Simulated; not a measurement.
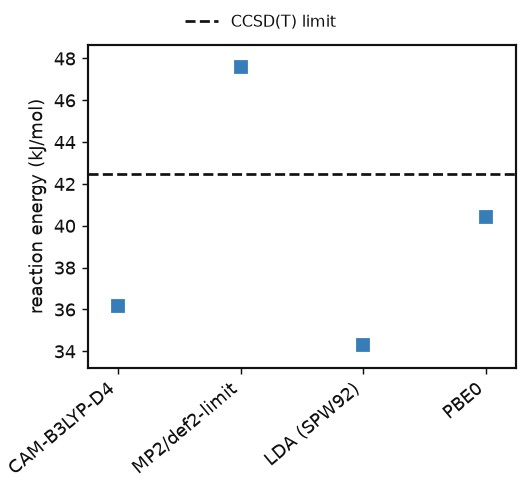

Electronic reaction energy of CH₅BSe (B[Se]C) + CH₆GaN ([CH3][GaH][NH2]) → C₂H₈GaN (C[NH][GaH][CH3]) + BH₃Se (B[SeH]) (SMILES in brackets) at several levels (functionals in def2-TZVPP unless a basis is named), isolated molecules at PBE0-D4 triple-zeta geometries, minima by their frequencies, no zero-point or thermal terms. The line is frozen-core CCSD(T) at the basis limit (MP2 extrapolated from triple and quadruple zeta, plus CCSD(T) less MP2 in a smaller set). No dispersion term is added to PBE0.

**What do zero-point energy and temperature add?**

Zero-point change −2.8 kJ/mol; at 298.15 K and 1 bar the CCSD(T) limit plus thermal terms gives an enthalpy of reaction of 39.1 and a free energy of 40.1 kJ/mol (harmonic PBE0-D4 modes, ideal gas).

**Which level comes closest to the line (CCSD(T) limit), and which misses most?**

Closest PBE0 (40.4 kJ/mol), against 42.5 kJ/mol; farthest LDA (SPW92) (34.3 kJ/mol).

Note: no scalar relativity up to krypton; outer-core shells are correlated without core-valence functions, which makes the correlated values less sure; one conformer of each flexible molecule.
